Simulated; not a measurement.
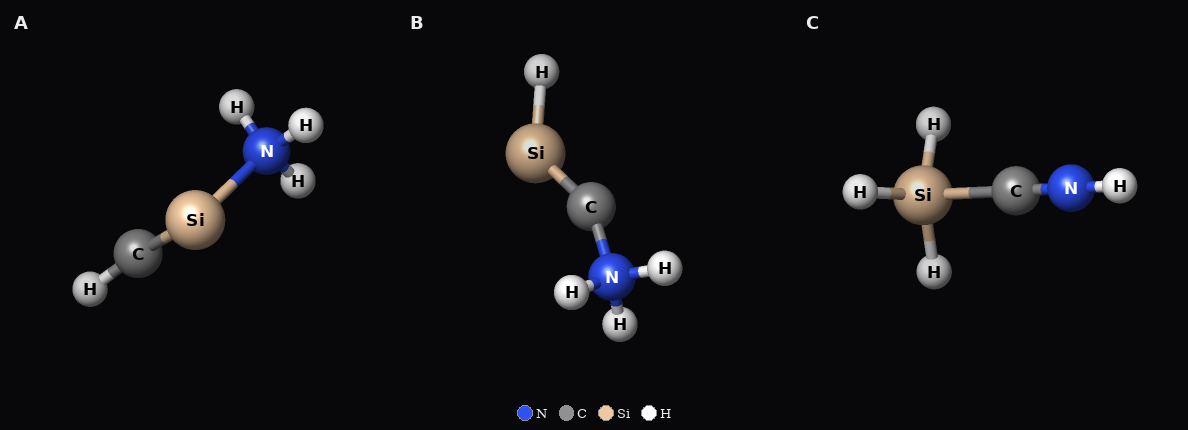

3 stationary structures of one formula. The species has charge +1 and is a spin singlet. Geometries: PBE0-D4/def2-TZVP. Electronic energies: RHF-CCSD(T) (frozen core)/def2-TZVPP, without zero-point energy. No frequency run is at hand to confirm each as a minimum. Each is one conformer, not always the lowest.

Which is lowest in energy, and by how much?

C is lowest (C3v); A lies 211.3 kJ/mol above it (Cs), B lies 259.5 kJ/mol above it (Cs).

Timing: 3 timed runs behind this (CCSD(T)/def2-TZVPP; inputs of 7 atoms) took 16 to 22 s of wall time each, on 2 threads of Arm Neoverse V1. The hosts were shared, and the program was a development build.
